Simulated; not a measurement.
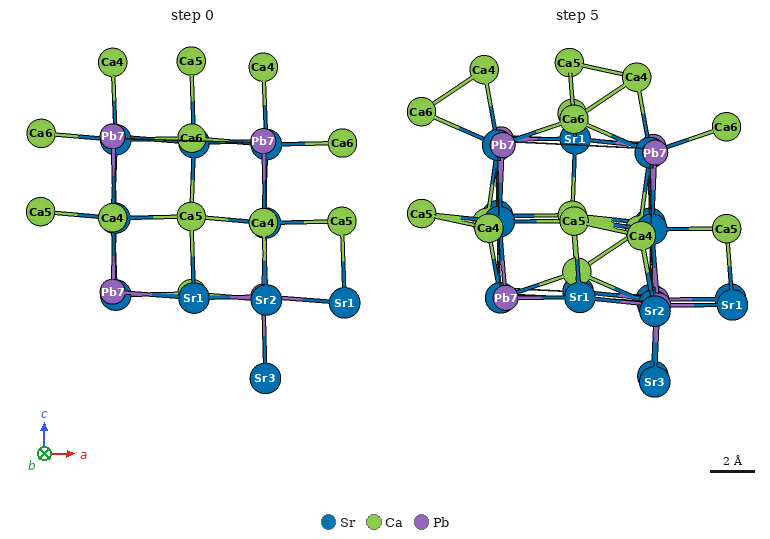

The structure of crystalline Sr₃Ca₃Pb (a generated structure, set up in P1) (coarse preliminary run) before (left) and after (right) a relaxation, at one scale.

A ball-and-stick model of the cell of the calculation, seen along the b axis.

All numbers below come from DFT PBE, scalar-relativistic, plane waves, PAW.

Input file:
```yaml
crystal:
  lattice:
    - [6.9355103408, -0.0212924165, -0.1133817379]
    - [-0.0212924165, 7.2997124233, 0.1137061485]
    - [-0.1133817379, 0.1137061485, 7.1522636092]
  atoms:
    - { symbol: Sr, position: [0.5226021968, -0.0184591263, -0.0108981278] }
    - { symbol: Sr, position: [0.0030192285, 0.4924787095, 0.9916500143] }
    - { symbol: Sr, position: [-0.003350372, 1.0262052255, 0.4865573911] }
    - { symbol: Ca, position: [-0.017224268, 0.5172272466, 0.4889271242] }
    - { symbol: Ca, position: [0.5040730842, 0.9816207807, 0.5134482939] }
    - { symbol: Ca, position: [0.5082535296, 0.5054565699, 0.0173431861] }
    - { symbol: Pb, position: [-0.0173733991, -0.0045294058, 0.0129721181] }
basis:
  ecutwfc: 420
kpoints:
  mp_grid: { grid: [4, 4, 4] }
hamiltonian:
  xc: pbe
scf:
  occupations: { method: gaussian, width: 0.2 }
  lower_state_search: "off"
output:
  forces: true
  stress: true
  eigenvalues: true
relax:
  adjacent_minimum: "off"
  f_tol: 0.025
  max_steps: 60
  cell: { stress_tol: 0.25 }
```

Run as
```bash
dft run input.yaml --threads 1 --pin off --max-ram 2048MiB --backend cpu --events-out ev --progress --plain --runs-dir out
```

Question: Describe what moved and what it gained.

Answer: The run was cut off at its time limit before the relaxation converged, so the last structure is only a point on the way. Ca6 moves most relative to the cell: 0.93 Å roughly along +c. Largest moves by element: Ca 0.93 Å, Pb 0.52 Å, Sr 0.48 Å. Cell: a 6.936 → 7.028 Å (+1.3 %), b 7.301 → 7.107 Å (−2.7 %), c 7.154 → 7.047 Å (−1.5 %), α 88.2° → 83.9°, β 91.8° → 94.0°, γ 90.4° → 91.8°. Volume −3.6 %. Some distances before and after: Ca5–Ca6 5.047 → 3.860 Å, Ca4–Ca5 4.771 → 3.714 Å, Ca4–Ca6 4.639 → 3.588 Å, Sr3–Ca5 3.441 → 3.911 Å. Bond angles that change, for instance: Ca5–Sr3–Ca5 167.7° → 130.5°, Sr3–Ca5–Sr3 167.7° → 130.5°, Ca6–Sr2–Ca6 173.1° → 137.0°. The space group stays P1 (No. 1). Over 5 geometry steps the energy falls by 233 meV per atom. The largest force component goes from 0.58 to 0.4 eV/Å. Pressure: 0.22 GPa at the start and −0.06 GPa at the end.

Timing: the PBE cell relaxation behind this (7 atoms in its input) was stopped at its time limit after 6.8 min of wall time on one thread of Arm Neoverse V1, with a peak memory of 0.72 GiB. The host was shared with other jobs. The program was a development build.
